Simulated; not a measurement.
# Phonon sideband, S = 11.2

A model of a colour centre with displaced harmonic modes; the modes are chosen for illustration and stand for no material. The left panel shows four vibrations and how strongly an electronic transition excites each, the right one the spectrum that follows at 150 K. The transition without any vibration lies at 6.368 eV (dashed).

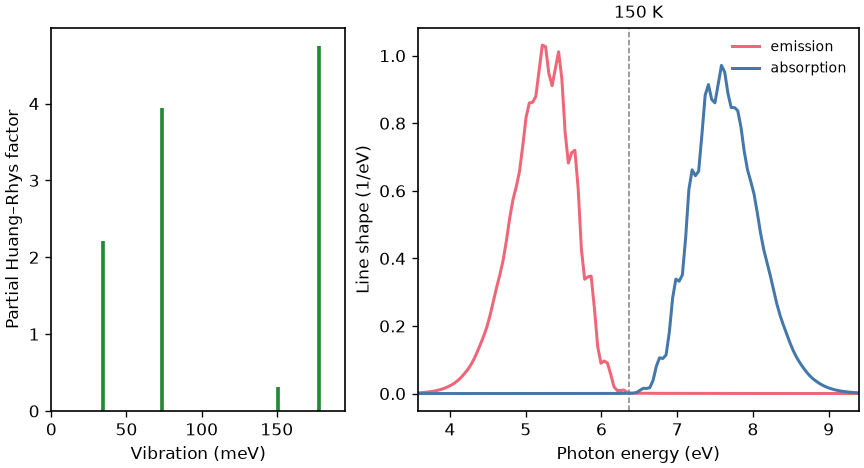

The Huang–Rhys factors add up to 11.22, the mean number of quanta that the transition leaves behind at low temperature. The mode at 177.9 meV carries the largest part of the relaxation energy, which is 1.26 eV in all. At absolute zero the zero-phonon line has a share exp(−11.22) = 1.3 × 10⁻⁵ of the line shape, before the factor of the photon energy that emission and absorption add, so the spectrum is all sideband. Emission peaks at 5.219 eV and absorption at 7.584 eV, on either side of the zero-phonon line.

Values given without a source come from calculations.

Run time: 0.67 s on 1 thread of Arm Neoverse N1, shared host (sum-sidebands (post-processing)).
